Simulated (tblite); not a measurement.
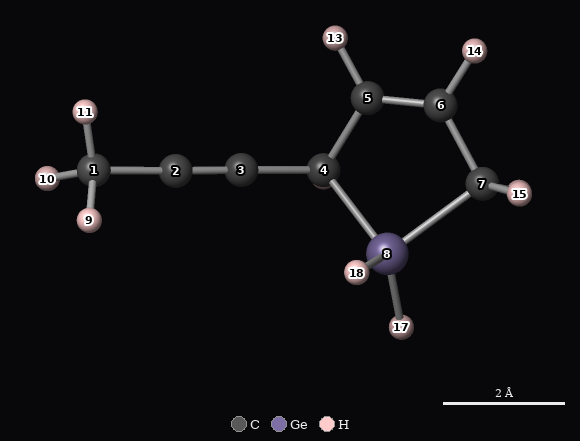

Starting structure of C7H10Ge. The picture is a ball-and-stick view, seen at a tilt.

These are results of GFN2-xTB geometry optimisation, gas phase (tblite 0.8.0), not measurements.

```xyz
18

C     3.7339   -0.0597   -0.1949
C     2.2835   -0.1558   -0.5598
C     1.1253   -0.2462   -0.8161
C    -0.3215   -0.3341   -1.1336
C    -0.9654   -1.2088   -0.1093
C    -2.0745   -0.8596    0.4084
C    -2.7368    0.4016    0.0383
Ge   -1.1610    1.3677   -0.5970
H     3.9582    0.9615    0.1717
H     4.3432   -0.2650   -1.0912
H     3.9461   -0.8075    0.5679
H    -0.5204   -0.6023   -2.1688
H    -0.4523   -2.1723    0.1737
H    -2.5722   -1.5176    1.1877
H    -3.1649    0.9274    0.9280
H    -3.4977    0.2724   -0.7452
H    -1.5355    2.2107   -1.8260
H    -0.3968    2.0941    0.4899
```

Predict the outcome.

Answer. The atom that moves furthest after the best rigid fit is H18 (0.87 Å). By element the largest moves are H 0.87 Å, C 0.40 Å, Ge 0.31 Å. Near-neighbour distances that change, for instance: C1–C2 1.499 → 1.448 Å, C5–C6 1.273 → 1.322 Å, C5–H13 1.128 → 1.081 Å, C3–C4 1.484 → 1.447 Å. Bond angles that change, for instance: H17–Ge8–H18 115.7° → 106.9°, C3–C4–Ge8 107.8° → 113.8°, C5–C4–H12 115.4° → 109.7°. Among other motions, torsion angles change about C7–Ge8 by about 30°, C4–Ge8 by about 25°, C6–C7 by about 25°. The energy falls by 12.6 kcal/mol in 115 geometry steps. The run took 2.6 s on 1 thread of Intel(R) Xeon(R) Processor @ 2.50GHz, on a shared host.

Step by step:

| step | E − E(0), kcal/mol |
| --- | --- |
| 0 | 0.00 |
| 1 | -1.41 |
| 2 | -6.60 |
| 3 | -7.27 |
| 4 | -9.04 |
| 5 | -9.55 |
| 6 | -10.46 |
| 7 | -10.70 |
| 8 | -10.97 |
| 9 | -11.13 |
| 10 | -11.30 |
| 16 | -11.68 |
| 21 | -11.82 |
| 27 | -12.15 |
| 32 | -12.26 |
| 38 | -12.30 |
| 43 | -12.32 |
| 49 | -12.33 |
| 54 | -12.35 |
| 60 | -12.39 |
| 65 | -12.42 |
| 71 | -12.45 |
| 76 | -12.46 |
| 82 | -12.47 |
| 87 | -12.48 |
| 93 | -12.51 |
| 98 | -12.56 |
| 104 | -12.60 |
| 109 | -12.61 |
| 115 | -12.61 |

The structure at the end:

```xyz
18

C     3.6491   -0.0887   -0.0021
C     2.2686   -0.1521   -0.4344
C     1.1315   -0.1989   -0.8133
C    -0.2555   -0.2795   -1.2163
C    -0.9874   -1.2963   -0.3767
C    -2.0287   -0.9462    0.3585
C    -2.5243    0.4701    0.3722
Ge   -1.2967    1.4014   -0.8788
H     3.8825    0.9129    0.3589
H     4.3136   -0.3288   -0.8323
H     3.8203   -0.8019    0.8043
H    -0.2929   -0.5748   -2.2714
H    -0.6081   -2.3086   -0.3884
H    -2.5548   -1.6664    0.9712
H    -2.4878    0.8702    1.3874
H    -3.5682    0.5099    0.0557
H    -1.9767    1.9664   -2.1014
H    -0.4933    2.5177   -0.2694
```

After the run, drawn alike:

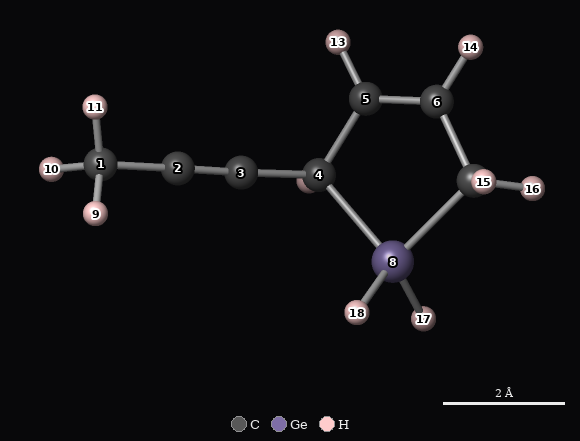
